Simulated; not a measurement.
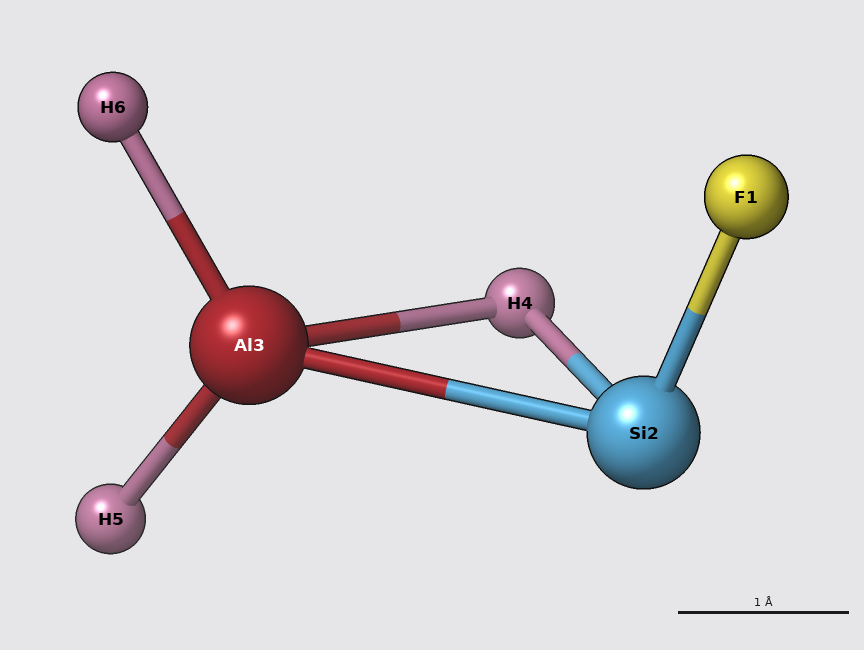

Orthographic view with a scale bar. Charge −1, singlet. The computed structure is the end point of a PBE0-D4/def2-TZVPD optimisation. No frequency run is at hand to confirm it as a minimum.

Reconstruct the coordinates (Å) as seen: x to the right, y up, z towards the viewer, origin at the mean of the atomic positions.

```xyz
6
AlFH3Si
F    2.06   0.71   1.11
Si   1.46  -0.68   0.39
Al  -0.87  -0.17   0.07
H    0.72   0.08  -0.91
H   -1.69  -1.19  -0.90
H   -1.68   1.24   0.25
```

Run time: the PBE0-D4/def2-TZVPD run behind this (6 atoms in its input) took 21 s on 2 threads of Arm Neoverse V1. The host was shared, so the time is rough. The program was a development build.
